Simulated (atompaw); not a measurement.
Atompaw 4.2.0.5 input:

```
Er 68
LDA-PW scalarrelativistic loggrid 2001 logderivrange -6 5 276
6 6 5 4 0 0
6 1 0
5 2 1
4 3 11
0 0 0
c
c
c
c
v
v
c
c
c
v
v
c
c
v
c
3
2.48 1.92 2.28 1.98
n
n
y
1.45
n
y
0.05
n
bloechl besselshape
4 0 troulliermartins
```

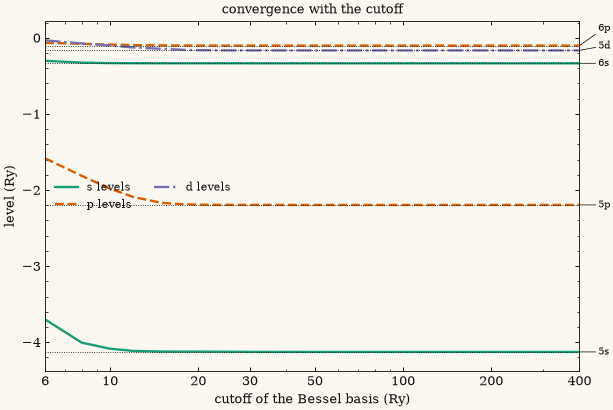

The pseudo-atom Hamiltonian at the reference potential is diagonalised in spherical Bessel functions (20 bohr box) up to the cutoff. Curves: the lowest levels of each channel that holds a bound state. Dotted lines: the all-electron valence levels.

Check the spectrum for spurious states.

No ghost state below the valence levels in the s, p, d, f channels. The curves of the valence states settle on the dotted lines.

Which level is furthest from its value at the highest cutoff when the cutoff is lowest, 6 Ry?

5p, by 0.61 Ry, against 0.43 Ry for 5s.

Read the all-electron valence levels.

5s: -4.1 Ry; 6s: -0.33 Ry; 5p: -2.20 Ry; 6p: -0.10 Ry; 5d: -0.17 Ry.

Run time: the run behind this took 49 s of wall time on one thread (processor not recorded).
